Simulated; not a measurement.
# Be6Tl2Ag: what a guessed cell relaxes into

Where does this trial cell of Be6Tl2Ag go when cell and atoms are let free?

Computed with an electronic-structure code (DFT PBE, scalar-relativistic, plane waves, PAW, unless a step's input says otherwise).

**1. Starting point**

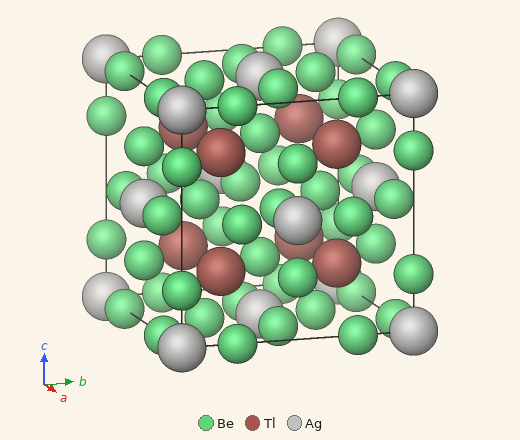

The starting structure, seen slightly off an axis (beryllium green, thallium brown, silver light grey). Atoms on the faces are drawn again on the opposite ones. The cell drawn here is the conventional one.

Coordinates:

```xyz
9
Lattice="0.0000 3.8873 3.8873 3.8873 0.0000 3.8873 3.8873 3.8873 0.0000" Properties=species:S:1:pos:R:3 pbc="T T T"
Be    1.8659    3.8873    3.8873
Be    3.8873    1.8659    3.8873
Be    5.9087    3.8873    3.8873
Be    3.8873    5.9087    3.8873
Be    3.8873    3.8873    1.8659
Be    3.8873    3.8873    5.9087
Tl    1.9436    1.9436    1.9436
Tl    5.8309    5.8309    5.8309
Ag    0.0000    0.0000    0.0000
```

A structure generator made this guess: species swapped into a database cell of Cs2TeCl6 (Fm-3m, No. 225), with Tl on the Cs sites, Ag on the Te sites and Be on the Cl sites. Its size is a rough estimate.

**2. A first look at the guess**

File input.yaml:

```yaml
crystal:
  lattice:
    - [0.0, 3.88729082, 3.88729082]
    - [3.88729082, 0.0, 3.88729082]
    - [3.88729082, 3.88729082, 0.0]
  atoms:
    - { symbol: Be, position: [0.76000001, 0.23999999, 0.23999999] }
    - { symbol: Be, position: [0.23999999, 0.76000001, 0.23999999] }
    - { symbol: Be, position: [0.23999999, 0.76000001, 0.76000001] }
    - { symbol: Be, position: [0.76000001, 0.23999999, 0.76000001] }
    - { symbol: Be, position: [0.23999999, 0.23999999, 0.76000001] }
    - { symbol: Be, position: [0.76000001, 0.76000001, 0.23999999] }
    - { symbol: Tl, position: [0.25, 0.25, 0.25] }
    - { symbol: Tl, position: [0.75, 0.75, 0.75] }
    - { symbol: Ag, position: [0.0, 0.0, 0.0] }
basis:
  ecutwfc: 420
kpoints:
  mp_grid: { grid: [4, 4, 4] }
hamiltonian:
  xc: pbe
scf:
  occupations: { method: gaussian, width: 0.1 }
  lower_state_search: "off"
output:
  forces: true
  stress: true
  eigenvalues: true
```

The run is started by

```sh
dft run input.yaml --threads 1 --pin off --max-ram 2048MiB --backend cpu --events-out ev --progress --plain --runs-dir out
```

Output, shortened:

```text
[...]
SCF converged after 6 iterations
Free energy (F): -31021.391074 eV
[...]
E sigma→0 (E₀):  -31021.378771 eV
Entropy (-TS):   -0.024607 eV (-2.734 meV/atom)
Fermi energy:    11.752724 eV
[...]
--- Forces (eV/Å), atoms counted from 1 ---
  atom   1  Be     6.93581376    -0.00000000    -0.00000000
  atom   2  Be     0.00000000     6.93581376    -0.00000000
  atom   3  Be    -6.93581376    -0.00000000     0.00000000
  atom   4  Be    -0.00000000    -6.93581376     0.00000000
  atom   5  Be     0.00000000     0.00000000     6.93581376
  atom   6  Be     0.00000000    -0.00000000    -6.93581376
  atom   7  Tl     0.00000000     0.00000000    -0.00000000
  atom   8  Tl    -0.00000000    -0.00000000    -0.00000000
[...]
--- Stress (GPa, compression-positive) ---
       33.969800       0.000000      -0.000000
        0.000000      33.969800      -0.000000
        0.000000      -0.000000      33.969800
  P = ⅓ Tr σ = 33.9698 GPa (339.698 kbar)
--- Band table (eV; the first three rows and the last of 8) ---
[...]
```

Run time: 2.9 s. Hardware: 1 thread of Arm Neoverse V1, shared host; peak memory 0.37 GiB.

Read-out: pressure 34.0 GPa, largest force 6.94 eV/Å, gap on this mesh none (metal). A cheap, loose relaxation comes first.

(Continued in part 2 of 3.)
